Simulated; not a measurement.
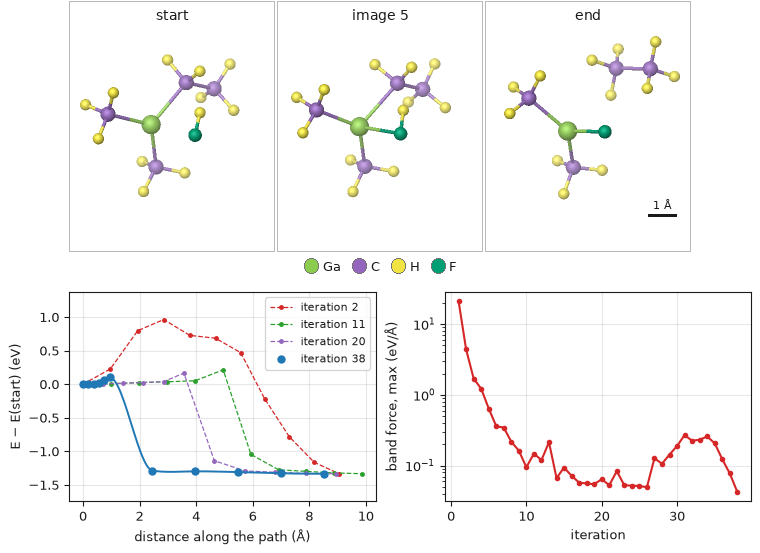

A nudged-elastic-band calculation for C4H12FGa. Images are numbered from 0 (start) to 10 (end). The plot follows the band through its iterations. The picture is a ball-and-stick view, seen at a tilt.

Computed with RKS PBE/def2-SVP. Run with 9 movable images; climbing image; force threshold 0.05 eV/Å; iteration limit 60; starting path through a guess of the saddle point.

### How did the profile develop, and is the result final?

The result is final at these settings. The band converged in 38 iterations. The largest component of the band force went from 21 to 0.042 eV/Å. The climbing image converged on the top of the path. Its vibrational analysis gives one imaginary mode (536i cm⁻¹), as a transition state must have. The first iteration put the highest image at 7.63 eV. Forward barrier 0.10 eV, backward barrier 1.43 eV, with image 5 at the top; the reaction energy is −1.33 eV.

The run took 11 min on 4 threads of Arm Neoverse V2, with other jobs on the host, peak memory 0.26 GiB.
